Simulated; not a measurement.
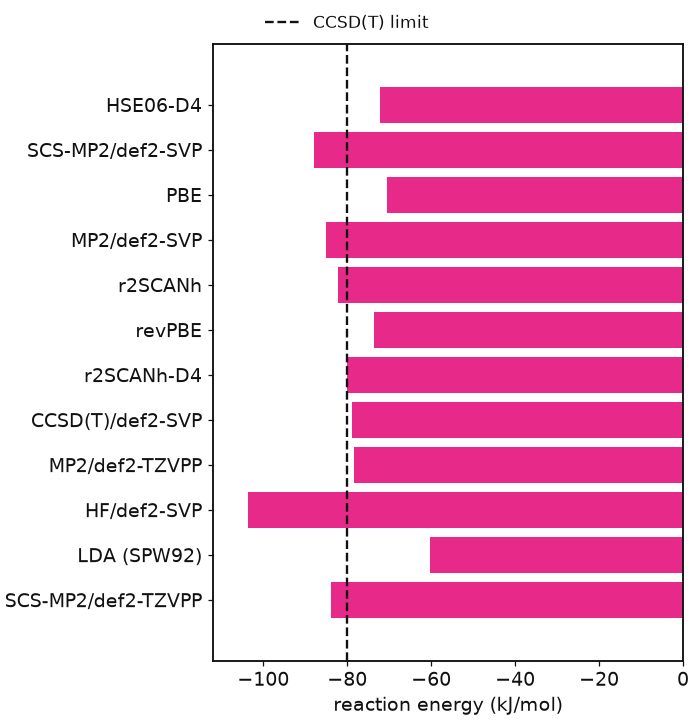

Electronic reaction energy of SnSiH₃Cl₃ (Cl[Si](Cl)(Cl)[SnH3]) + HBr (Br) → SnH₃Br ([Br][SnH3]) + SiHCl₃ (Cl[SiH](Cl)Cl) (SMILES in brackets) at several levels (functionals in def2-TZVPP unless a basis is named), isolated molecules at PBE0-D4 triple-zeta geometries, minima by their frequencies, no zero-point or thermal terms. The line is frozen-core CCSD(T) at the basis limit (MP2 extrapolated from triple and quadruple zeta, plus CCSD(T) less MP2 in a smaller set). No dispersion term is added to PBE, r2SCANh and revPBE. The distance of SCS-MP2/def2-SVP, MP2/def2-SVP, CCSD(T)/def2-SVP, MP2/def2-TZVPP, HF/def2-SVP and SCS-MP2/def2-TZVPP to the limit includes basis error. Core potentials past Kr.

Q: What do zero-point energy and temperature add?

A: Zero-point change 7.6 kJ/mol; at 298.15 K and 1 bar the CCSD(T) limit plus thermal terms gives an enthalpy of reaction of −77.5 and a free energy of −77.2 kJ/mol (harmonic PBE0-D4 modes, ideal gas).

Q: Give the values.

A:
| level | kJ/mol | less CCSD(T) limit |
| --- | --- | --- |
| HSE06-D4 | −72.1 | 7.9 |
| SCS-MP2/def2-SVP | −88.0 | −8.1 |
| PBE | −70.5 | 9.5 |
| MP2/def2-SVP | −85.0 | −5.0 |
| r2SCANh | −82.1 | −2.2 |
| revPBE | −73.7 | 6.3 |
| r2SCANh-D4 | −80.1 | −0.1 |
| CCSD(T)/def2-SVP | −78.8 | 1.2 |
| MP2/def2-TZVPP | −78.4 | 1.6 |
| HF/def2-SVP | −103.7 | −23.7 |
| LDA (SPW92) | −60.3 | 19.7 |
| SCS-MP2/def2-TZVPP | −83.9 | −3.9 |
| CCSD(T) limit | −80.0 | 0.0 |

Note: no scalar relativity up to krypton; outer-core shells are correlated without core-valence functions, which makes the correlated values less sure; spin-orbit coupling is left out, and with Sn it can shift these values.
